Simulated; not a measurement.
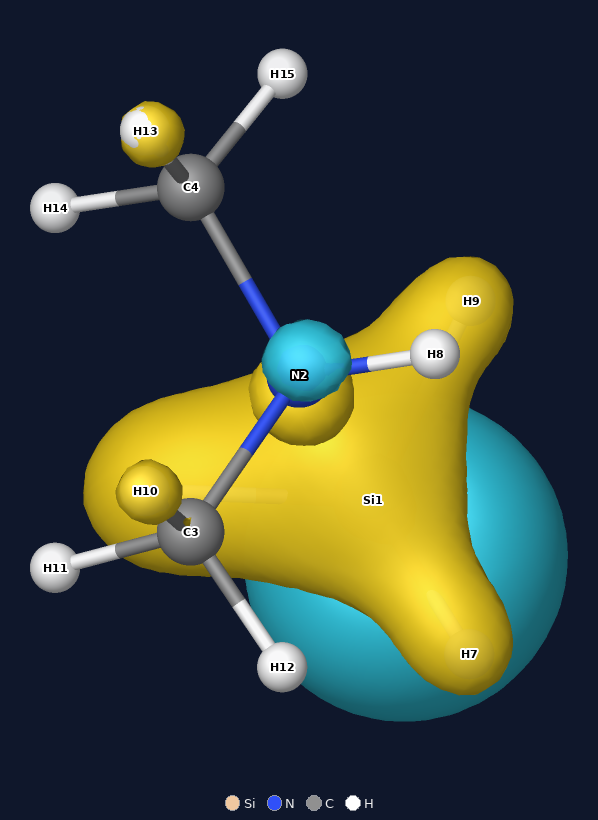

*SiH4···C2H7N. The HOMO−1 at ±0.15 Å⁻³ᐟ² (yellow and cyan are the two phases), seen at an oblique angle.*

The product side of a reaction path; geometry: PBE0-D4/def2-TZVP.

Theory: RKS PBE0-D4/def2-TZVPP.

Input

```
crystal:
  periodic: [false, false, false]
  atoms:
    - {symbol: Si, position_ang: [1.074656, 1.550733, 1.046902]}
    - {symbol: N, position_ang: [0.025931, -0.718989, -0.138214]}
    - {symbol: C, position_ang: [0.021053, -0.523076, -1.570579]}
    - {symbol: C, position_ang: [-1.291762, -0.948744, 0.410605]}
    - {symbol: H, position_ang: [-0.156502, 1.958839, 0.324376]}
    - {symbol: H, position_ang: [1.610070, 2.802099, 1.672759]}
    - {symbol: H, position_ang: [2.143860, 1.065788, 0.138999]}
    - {symbol: H, position_ang: [0.645893, -1.479393, 0.109248]}
    - {symbol: H, position_ang: [0.803168, 0.622370, 2.172627]}
    - {symbol: H, position_ang: [-0.447068, -1.349195, -2.127512]}
    - {symbol: H, position_ang: [-0.530137, 0.392143, -1.805370]}
    - {symbol: H, position_ang: [1.043627, -0.395634, -1.930491]}
    - {symbol: H, position_ang: [-1.821414, -1.795218, -0.052694]}
    - {symbol: H, position_ang: [-1.902113, -0.052855, 0.264438]}
    - {symbol: H, position_ang: [-1.219262, -1.128768, 1.484706]}
basis:
  gaussian: {orbitals: def2-TZVPP}
hamiltonian: {xc: pbe0, dispersion: d4}
output: {orbitals: {seedname: orbitals}}
```

Launched as:

```sh
dft run in.yaml --threads 8 --pin off --events-out ev --progress --plain --max-ram 19148MiB
```

Where does this orbital lie, and at what energy?

Answer. By Hirshfeld shares it lies mainly on Si1 (about 40 %), H6 (about 35 %) and H5 (about 5 %). Its energy is −8.98 eV.

Cost: the PBE0-D4/def2-TZVPP run behind this (15 atoms in its input) took 1.9 s of wall time on 8 threads of Arm Neoverse V1. The host was shared with other jobs. The program was a development build.
